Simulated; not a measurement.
# Dielectric response of NaF (110) films, part 4 of 5

Wanted: ε of rocksalt NaF (110) by finite fields on slabs, and the band edges against the vacuum where run.

Plane-wave DFT, PBEsol, built-in PAW.

So far, gap on the k-mesh (eV): step 2 (relaxation, 10 atoms, units 5) 4.96; step 11 (single point on the relaxed film, 16 atoms, units 8) 5.03; step 12 (atoms held, 16 atoms, units 8, field 0.1 V/Å) 4.36; step 13 (atoms held, 16 atoms, units 8, field -0.1 V/Å) 4.36; step 15 (relaxation, 24 atoms, units 12) 5.05.

**17. Single point on the relaxed film, 24 atoms, units 12**

The next thickness, treated alike, so that differences show the interior and the faces cancel.

input.yaml

```yaml
crystal:
  lattice:
    - [3.2739044, 0.0, 0.0]
    - [0.0, 4.63, 0.0]
    - [0.0, 0.0, 36.0064741829]
  atoms:
    - { symbol: Na, position: [0.5, 0.5, 0.2530047545] }
    - { symbol: F, position: [0.5, 0.0, 0.2516876001] }
    - { symbol: Na, position: [0.0, 0.0, 0.2942759094] }
    - { symbol: F, position: [0.0, 0.5, 0.2949594025] }
    - { symbol: Na, position: [0.5, 0.5, 0.3413251161] }
    - { symbol: F, position: [0.5, 0.0, 0.3410454623] }
    - { symbol: Na, position: [0.0, 0.0, 0.3862412552] }
    - { symbol: F, position: [0.0, 0.5, 0.3863802237] }
    - { symbol: Na, position: [0.5, 0.5, 0.4318925637] }
    - { symbol: F, position: [0.5, 0.0, 0.4318186765] }
    - { symbol: Na, position: [0.0, 0.0, 0.4772440144] }
    - { symbol: F, position: [0.0, 0.5, 0.4772941966] }
    - { symbol: Na, position: [0.5, 0.5, 0.5227559834] }
    - { symbol: F, position: [0.5, 0.0, 0.5227058054] }
    - { symbol: Na, position: [0.0, 0.0, 0.5681074349] }
    - { symbol: F, position: [0.0, 0.5, 0.5681813251] }
    - { symbol: Na, position: [0.5, 0.5, 0.6137587439] }
    - { symbol: F, position: [0.5, 0.0, 0.6136197772] }
    - { symbol: Na, position: [0.0, 0.0, 0.6586748844] }
    - { symbol: F, position: [0.0, 0.5, 0.6589545362] }
    - { symbol: Na, position: [0.5, 0.5, 0.7057240913] }
    - { symbol: F, position: [0.5, 0.0, 0.7050405971] }
    - { symbol: Na, position: [0.0, 0.0, 0.7469952457] }
    - { symbol: F, position: [0.0, 0.5, 0.7483124004] }
kpoints:
  mp_grid: { grid: [8, 6, 1] }
hamiltonian:
  xc: pbesol
scf:
  occupations: { method: fixed }
  convergence: { dr2_threshold: 1.0e-09 }
efield:
  axis: 3
  dipole_correction: true
  ramp_position: 0.97
  ramp_width: 0.06
output:
  eigenvalues: true
  dos: { projected: true, e_range: [-7, 7] }
  write_potential: true
  write_density: true
  volumetric_format: npy
checkpoint:
  write: end12.run
  compress: false
  write_wavefunctions: false
```

Command:

```sh
dft run input.yaml --threads 4 --pin off --max-ram 12288MiB --backend cpu --events-out ev --progress --plain --runs-dir out
```

Numbers of over 12 decimals in the logs are rounded to 6 here.

Log:

```text
[...]
Crystal: 24 atoms, lattice volume = 545.793 Å³
Basis set: ecut = 420 eV, 10769 PW (Γ)
Bands: 120, of which v1, the nominal top of the filled ones, is band 96 counted from 1 (95 counted from 0)
Symmetry: 4 space group operations
k-points: 20 of 48
[...]
k-point 1: bands = [... 92 lower, -2.3563, -2.3546, -1.9518, -1.9518, 3.3404, 3.3480, 4.0940, 4.5248, ... 20 higher]
  k-point 2: bands = [... 92 lower, -2.3325, -2.3324, -1.9610, -1.9610, 3.9653, 3.9688, 4.9181, 5.1363, ... 20 higher]
  k-point 19: bands = [... 92 lower, -2.5673, -2.5673, -2.2669, -2.2669, 6.9697, 6.9697, 8.1179, 8.1179, ... 20 higher]
[key lines of the parts left out:]
SCF converged after 9 iterations
Free energy (F): -27345.832245 eV
Fermi energy:    -1.947146 eV
Dipole field:    D = -0.000000 V/Å  (p = -0.000000 e·Å, saw-weighted, corrected)
Work function:   Φ+ = 6.2507 eV   Φ− = 6.2508 eV
```

Elapsed: 65 s, on 4 threads of Arm Neoverse V1, shared host; peak memory 2.2 GiB; 4.2 min of CPU time.

Running mean over 1.637 Å of the planar mean; the ramp of the sawtooth is left out. The electron's electrostatic potential energy less the highest filled level by z:

```
z (Å)  electron's electrostatic potential energy less the highest filled level (eV)
  5.0                                                                          6.25
  7.5                                                                          6.03
 10.0                                                                        -0.196
 12.5                                                                         0.444
 15.0                                                                         0.473
 17.5                                                                         0.454
 20.0                                                                         0.446
 22.5                                                                         0.406
 25.0                                                                         0.562
 27.5                                                                          2.00
 30.0                                                                          6.25
 32.5                                                                          6.25
```

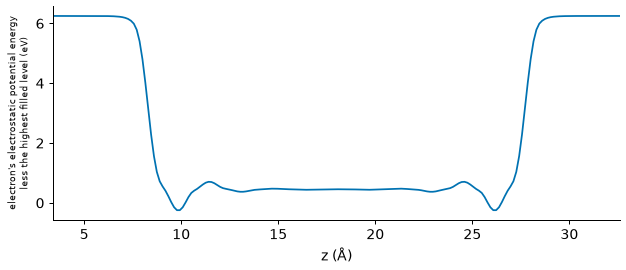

Electron's electrostatic potential energy less the highest filled level against z.

The gap is 5.05 eV, with the valence edge 6.25 eV and the conduction edge 1.21 eV under the upper vacuum level.

**18. Single point, 24 atoms, units 12, field 0.1 V/Å**

input.yaml: that of step 17 with these lines changed.

```diff
@@ -36,3 +36,3 @@
   occupations: { method: fixed }
-  convergence: { dr2_threshold: 1.0e-09 }
+  convergence: { dr2_threshold: 1.0e-10 }
 efield:
@@ -42,5 +42,4 @@
   ramp_width: 0.06
+  amplitude: 0.1
 output:
-  eigenvalues: true
-  dos: { projected: true, e_range: [-7, 7] }
   write_potential: true
@@ -48,5 +47 @@
   volumetric_format: npy
-checkpoint:
-  write: end12.run
-  compress: false
-  write_wavefunctions: false
```

Log:

```text
[...]
Crystal: 24 atoms, lattice volume = 545.793 Å³
Basis set: ecut = 420 eV, 10769 PW (Γ)
Bands: 120, of which v1, the nominal top of the filled ones, is band 96 counted from 1 (95 counted from 0)
Symmetry: 4 space group operations
k-points: 20 of 48
[...]
k-point 0: bands = [... 92 lower, -2.3956, -2.0170, -1.9220, -1.4769, 2.5379, 3.5749, 3.6374, 3.8429, ... 20 higher]
  k-point 1: bands = [... 92 lower, -2.4141, -2.0836, -1.9010, -1.4813, 2.7654, 3.8334, 3.8828, 4.1019, ... 20 higher]
  k-point 2: bands = [... 92 lower, -2.4326, -2.1823, -1.8730, -1.4902, 3.3703, 4.4703, 4.5391, 4.8672, ... 20 higher]
  k-point 19: bands = [... 92 lower, -2.6707, -2.1473, -2.1026, -1.8014, 6.4474, 7.4842, 7.5022, 7.9934, ... 20 higher]
[key lines of the parts left out:]
SCF converged after 12 iterations
Free energy (F): -27345.836286 eV
Fermi energy:    -1.476921 eV
Dipole field:    D = 0.026796 V/Å  (p = 0.080822 e·Å, saw-weighted, corrected)
```

The job ended after 70 s (4 threads; peak memory 2.2 GiB).

The dipole is 0.0808 e·Å, and the gap on the mesh 4.015 eV.

**19. Atoms held, 24 atoms, units 12, field -0.1 V/Å**

input.yaml: that of step 18 with these lines changed.

```diff
@@ -42,3 +42,3 @@
   ramp_width: 0.06
-  amplitude: 0.1
+  amplitude: -0.1
 output:
```

Log:

```text
[...]
Crystal: 24 atoms, lattice volume = 545.793 Å³
Basis set: ecut = 420 eV, 10769 PW (Γ)
Bands: 120, of which v1, the nominal top of the filled ones, is band 96 counted from 1 (95 counted from 0)
Symmetry: 4 space group operations
k-points: 20 of 48
[...]
k-point 0: bands = [... 92 lower, -2.3956, -2.0170, -1.9220, -1.4769, 2.5379, 3.5749, 3.6374, 3.8429, ... 20 higher]
  k-point 1: bands = [... 92 lower, -2.4141, -2.0836, -1.9010, -1.4813, 2.7654, 3.8334, 3.8828, 4.1019, ... 20 higher]
  k-point 2: bands = [... 92 lower, -2.4326, -2.1823, -1.8730, -1.4902, 3.3703, 4.4703, 4.5391, 4.8672, ... 20 higher]
  k-point 19: bands = [... 92 lower, -2.6707, -2.1473, -2.1026, -1.8014, 6.4474, 7.4842, 7.5022, 7.9934, ... 20 higher]
[key lines of the parts left out:]
SCF converged after 12 iterations
Free energy (F): -27345.836286 eV
Fermi energy:    -1.476922 eV
Dipole field:    D = -0.026796 V/Å  (p = -0.080822 e·Å, saw-weighted, corrected)
```

Elapsed: 69 s, on 4 threads; peak memory 2.2 GiB; 4.6 min of CPU time.

The dipole is -0.0808 e·Å, and the gap on the mesh 4.015 eV.

**20. Response with the atoms held, 24 atoms, units 12**

This step: plane-wave DFT, PBEsol, built-in PAW; response to a field along the normal, atoms held.

Local field over the applied field, running mean. From the potentials at -0.1 and 0.1 V/Å; running mean over 1.637 Å, taken twice. The local field over applied field by z:

```
z (Å)  local field over applied field
    6                           0.991
    8                           0.756
   10                           0.494
   12                           0.531
   14                           0.527
   16                           0.528
   18                           0.528
   20                           0.528
   22                           0.527
   24                           0.531
   26                           0.494
   28                           0.754
   30                           0.991
```

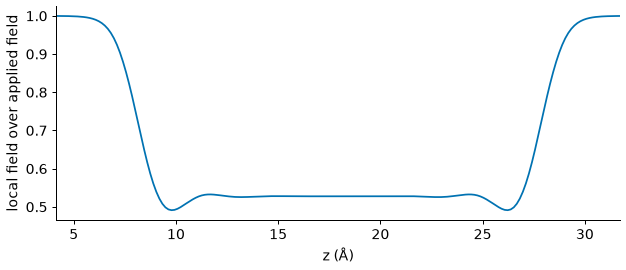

Local field over applied field against z.

The induced dipole is that of a conductor 9.65 Å thick.

**21. Field on, atoms free, 24 atoms, units 12, field 0.05 V/Å**

This step: plane-wave DFT, PBEsol, built-in PAW.

The same pair of relaxations in the field for this thickness.

input.yaml: that of step 19 with these lines changed.

```diff
@@ -42,3 +42,6 @@
   ramp_width: 0.06
-  amplitude: -0.1
+  amplitude: 0.05
+relax:
+  f_tol: 0.0006
+  max_steps: 70
 output:
```

Log:

```text
[...]
Crystal: 24 atoms, lattice volume = 545.793 Å³
Basis set: ecut = 420 eV, 10769 PW (Γ), exchange–correlation on 48×64×486 points (8 copies of the dense FFT grid, shifted against one another)
Bands: 120, of which v1, the nominal top of the filled ones, is band 96 counted from 1 (95 counted from 0)
Symmetry: 4 space group operations
k-points: 20 of 48
[...]
- { symbol: F, position: [0.0, 0.5, 0.568117] }
    - { symbol: Na, position: [0.5, 0.5, 0.613812] }
    - { symbol: F, position: [0.5, 0.0, 0.613586] }
    - { symbol: Na, position: [0.0, 0.0, 0.658772] }
    - { symbol: F, position: [0.0, 0.5, 0.658874] }
    - { symbol: Na, position: [0.5, 0.5, 0.705745] }
    - { symbol: F, position: [0.5, 0.0, 0.705040] }
    - { symbol: Na, position: [0.0, 0.0, 0.747120] }
    - { symbol: F, position: [0.0, 0.5, 0.748196] }
[key lines of the parts left out:]
SCF converged after 5 iterations
Free energy (F): -27345.831677 eV
Fermi energy:    -1.866320 eV
Dipole field:    D = 0.023532 V/Å  (p = 0.070978 e·Å, saw-weighted, corrected)
```

Run time: 2.4 min. Hardware: 4 threads; peak memory 1.8 GiB.

Hardly anything moved in the relaxation; the energy changed by under 0.2 meV an atom.

The relaxation took 4 steps and lowered the energy by 7.6e-4 eV; the largest force on the free atoms ends at 2.0e-4 eV/Å.

The dipole is 0.0710 e·Å, and the gap on the mesh 4.861 eV.

**22. Relaxing in the field, 24 atoms, units 12, field -0.05 V/Å**

The opposite sign, again from the field-free geometry; the difference of the two cancels what relaxes without a field.

input.yaml: that of step 21 with these lines changed.

```diff
@@ -42,3 +42,3 @@
   ramp_width: 0.06
-  amplitude: 0.05
+  amplitude: -0.05
 relax:
```

Log:

```text
[...]
Crystal: 24 atoms, lattice volume = 545.793 Å³
Basis set: ecut = 420 eV, 10769 PW (Γ), exchange–correlation on 48×64×486 points (8 copies of the dense FFT grid, shifted against one another)
Bands: 120, of which v1, the nominal top of the filled ones, is band 96 counted from 1 (95 counted from 0)
Symmetry: 4 space group operations
k-points: 20 of 48
[...]
- { symbol: F, position: [0.0, 0.5, 0.568253] }
    - { symbol: Na, position: [0.5, 0.5, 0.613720] }
    - { symbol: F, position: [0.5, 0.0, 0.613676] }
    - { symbol: Na, position: [0.0, 0.0, 0.658599] }
    - { symbol: F, position: [0.0, 0.5, 0.659048] }
    - { symbol: Na, position: [0.5, 0.5, 0.705711] }
    - { symbol: F, position: [0.5, 0.0, 0.705065] }
    - { symbol: Na, position: [0.0, 0.0, 0.746889] }
    - { symbol: F, position: [0.0, 0.5, 0.748439] }
[key lines of the parts left out:]
SCF converged after 5 iterations
Free energy (F): -27345.831677 eV
Fermi energy:    -1.866320 eV
Dipole field:    D = -0.023532 V/Å  (p = -0.070978 e·Å, saw-weighted, corrected)
```

Wall time 2.4 min (4 threads); peak memory 1.8 GiB; 9.4 min of CPU time.

No atom moved by 0.005 Å in the relaxation.

The relaxation took 4 steps and lowered the energy by 7.6e-4 eV; the largest force on the free atoms ends at 2.0e-4 eV/Å.

The dipole is -0.0710 e·Å, and the gap on the mesh 4.861 eV.

**23. Response with the atoms relaxed, 24 atoms, units 12**

This step: plane-wave DFT, PBEsol, built-in PAW; response to a field along the normal, atoms relaxed.

Numbers from this step:

| Property | Result |
| --- | --- |
| equivalent conductor thickness p/(ε₀AE) | 16.95 Å |
| inner field over outer field | 0.2009 |
| local ε in the middle | 4.977 |

The local field over applied field oscillates, so the rows of the table below give means over windows of 3.26 Å about each position, cut where the curve ends. Its maxima inside the range that stand out by 2 % of the span (Å: value): 10.8: 0.336, 14.1: 0.241, 18.1: 0.204, 21.9: 0.241, 25.2: 0.336. Its minima: 9.2: -0.0167, 12.4: 0.0990, 15.7: 0.161, 20.3: 0.161, 23.6: 0.0990, 26.8: -0.0167.

Local field over the applied field, running mean. From the potentials at -0.05 and 0.05 V/Å; running mean over 1.637 Å, taken twice. Local field over applied field against z; means over each step:

```
z (Å)  local field over applied field
 5.78                           0.964
 9.04                           0.245
12.30                           0.200
15.56                           0.192
18.82                           0.187
22.08                           0.182
25.34                           0.180
28.60                           0.653
```

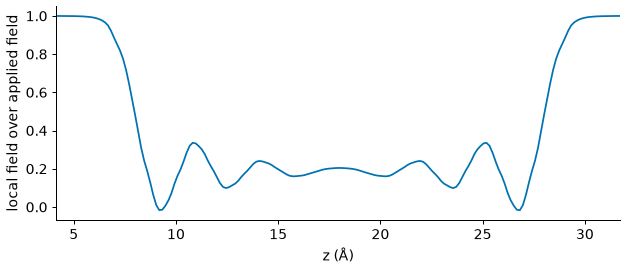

Local field over applied field against z.

The induced dipole is that of a conductor 16.95 Å thick.

**24. Electronic ε from the series**

This step: plane-wave DFT, PBEsol, built-in PAW; permittivity from the thickness series, atoms held.

Each added layer adds t(1 − 1/ε) to the dipole term, so the slope against thickness gives ε without a choice of where the film ends.

Numbers from this step:

| Item | Value |
| --- | --- |
| slope | 0.4721 |
| intercept of the fit | 1.206 Å |
| ε of the interior | 1.894 |

Table of equivalent conductor thickness by distance between the outer atoms:

```
distance between the outer atoms (Å)  equivalent conductor thickness (Å)
                                6.43                                4.24
                               11.34                                6.56
                               17.88                                9.65
```

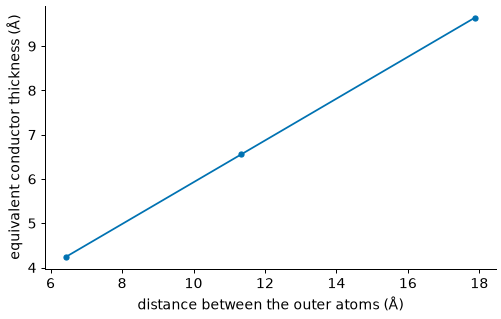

Equivalent conductor thickness, plotted against distance between the outer atoms.

By hand, from the thinnest and the thickest film: slope = (9.648 − 4.240) / (17.882 − 6.426) = 0.472, so ε = 1/(1 − 0.472) = 1.89.

**25. Static ε from the series**

This step: plane-wave DFT, PBEsol, built-in PAW; permittivity from the thickness series, atoms relaxed.

The same fit for the relaxed films. The nearer its slope lies to 1, the more ε hangs on small errors.

Numbers from this step:

```
slope                : 0.8016
intercept of the fit : 2.612 Å
ε of the interior    : 5.040
```

Equivalent conductor thickness against distance between the outer atoms:

```
distance between the outer atoms (Å)  equivalent conductor thickness (Å)
                                6.43                                7.76
                               17.88                                16.9
```

By hand, from the thinnest and the thickest film: slope = (16.946 − 7.763) / (17.882 − 6.426) = 0.802, so ε = 1/(1 − 0.802) = 5.04. One nm of such a film has the capacitance of 3.9/5.04 = 0.77 nm of SiO₂ (its equivalent oxide thickness).

**26. The same run with other settings**

This step: plane-wave DFT, PBEsol, built-in PAW.

System of this step: NaF (110), 5 units. The cell holds 10 atoms: 5 Na and 5 F. Its edges and angles: a = 3.274 Å, b = 4.630 Å, c = 24.548 Å, α = 90.0°, β = 90.0°, γ = 90.0°. It derives from NaF (rocksalt NaF). Vacuum lies along c.

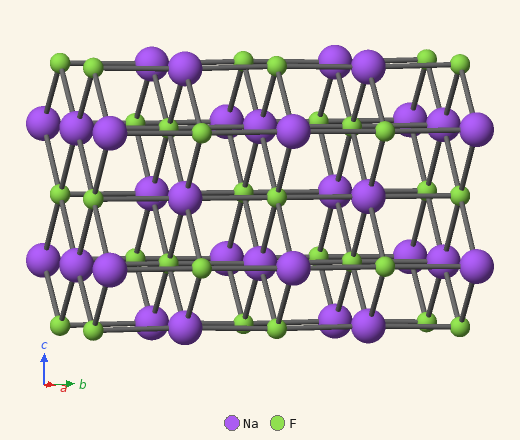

The cell of this step (sodium purple, fluorine green). 2×2×1 cells are drawn. Some periodic images of atoms are drawn too.

A run with a changed input: it repeats the earlier run at 0.1 V/Å, 5 units with scf.occupations.method from fixed to cold and scf.occupations.width to 0.001.

input.yaml

```yaml
crystal:
  lattice:
    - [3.2739044, 0.0, 0.0]
    - [0.0, 4.63, 0.0]
    - [0.0, 0.0, 24.5478087938]
  atoms:
    - { symbol: Na, position: [0.5, 0.5, 0.3709197955] }
    - { symbol: F, position: [0.5, 0.0, 0.3691159786] }
    - { symbol: Na, position: [0.0, 0.0, 0.4317712223] }
    - { symbol: F, position: [0.0, 0.5, 0.4325608622] }
    - { symbol: Na, position: [0.5, 0.5, 0.5] }
    - { symbol: F, position: [0.5, 0.0, 0.4999999999] }
    - { symbol: Na, position: [0.0, 0.0, 0.5682287779] }
    - { symbol: F, position: [0.0, 0.5, 0.5674391378] }
    - { symbol: Na, position: [0.5, 0.5, 0.6290802042] }
    - { symbol: F, position: [0.5, 0.0, 0.6308840216] }
kpoints:
  mp_grid: { grid: [8, 6, 1] }
hamiltonian:
  xc: pbesol
scf:
  occupations: { method: cold, width: 0.001 }
  convergence: { dr2_threshold: 1.0e-10 }
efield:
  axis: 3
  dipole_correction: true
  ramp_position: 0.9696
  ramp_width: 0.0607
  amplitude: 0.1
output:
  write_potential: true
  write_density: true
  volumetric_format: npy
```

Log:

```text
[...]
Crystal: 10 atoms, lattice volume = 372.100 Å³
Basis set: ecut = 420 eV, 7311 PW (Γ)
Bands: 50, of which v1, the nominal top of the filled ones, is band 40 counted from 1 (39 counted from 0)
Symmetry: 4 space group operations
k-points: 20 of 48
[...]
SCF iter   1: F=—  HF=-11398.754274 eV  |F-HF|=—  |Δ(HF+E_count)|=         —  Δρ=6.08e-2  dr2=1.57e1  ethr=3.10e-3  p=0.077 e·Å  D=3.73e-2 V/Å  ΔV_dip=-0.92 eV  dr2_dipole=1.33e-3  V_vac-E_F(+/−)=10.20/8.87 eV  ⟨swp⟩=10.3  Hψ=4618  notcnv=0  defer=10
[...]
SCF iter  12: F=-11393.372914 eV  HF=-11393.372914 eV  |F-HF|=2.73e-11  |Δ(HF+E_count)|=  2.73e-11  S|Δr|=    0.00e0  Δρ=1.81e-7  dr2=7.76e-11  ethr=1.00e-12  p=0.036 e·Å  D=1.73e-2 V/Å  ΔV_dip=-0.42 eV  dr2_dipole=1.21e-16  V_vac-E_F(+/−)=4.64/2.83 eV  ⟨swp⟩=17.6  Hψ=3835  notcnv=0
SCF 1 converged in 12 iterations: F = -11393.372914 eV  dr2 = 7.76e-11
[...]
SCF converged after 12 iterations
[...]
Free energy (F): -11393.372914 eV
[...]
Internal energy: -11393.372914 eV  (E = F + TS)
E sigma→0 (E₀):  -11393.372914 eV
Fermi energy:    -1.135276 eV
Step filling:    the computed levels leave a gap of 4.5980 eV = 4598.0 smearing widths at the electron count; against every level under it full and every level over it empty, smearing changes F+E_penalty+E_count by +0.00e0 meV and its σ→0 estimate by +0.00e0 meV
Dipole field:    D = 0.017272 V/Å  (p = 0.035518 e·Å, saw-weighted, corrected)
Work function:   not extracted (applied field tilts the vacuum); planar V_es + V_field profile in the machine report
[...]
--- Band table (eV; the first three rows and the last of 20) ---
  k-point 0: bands = [... 36 lower, -3.9800, -3.8568, -3.7715, -3.4350, 1.1630, 1.7144, 2.2771, 3.0022, ... 6 higher]
  k-point 1: bands = [... 36 lower, -4.0404, -3.8433, -3.7764, -3.4394, 1.3932, 1.9503, 2.4831, 3.2221, ... 6 higher]
  k-point 2: bands = [... 36 lower, -4.1288, -3.8221, -3.7861, -3.4482, 2.0007, 2.5759, 3.0806, 3.8653, ... 6 higher]
  k-point 19: bands = [... 36 lower, -4.1097, -4.0908, -4.0652, -3.7538, 5.0766, 5.5287, 6.1294, 6.7463, ... 6 higher]
```

It took 15 s on 4 threads; peak memory 0.89 GiB.

This step gave:

```
gap on the k-mesh       : 4.598 eV
dipole along the normal : 0.03552 e·Å
```

```
                     quantity  this run  earlier run  difference
dipole along the normal (e·Å)   0.03552      0.03552      8.0e-8
       gap on the k-mesh (eV)     4.598        4.598     -5.1e-6
```

Nothing in the table moves by 0.01 in its unit (for the dipole 0.5 % and 5e-5 e·Å).

(Part 4 of 5 ends here.)

[Logs are printed without paths, hosts, clocks, repeated set-up lines and the standing remarks that a program may print on its own settings, such as how far it seeks lower states.]

[Hosts, paths, dates, database ids (printed as entryN), source tags and the programs' standing remarks are cut or masked in the printed files.]

[Maps of the electrostatic potential energy from the program leave out the sawtooth potential of an applied field or a dipole correction, so their vacuum need not be flat; planar profiles and work functions include it.]
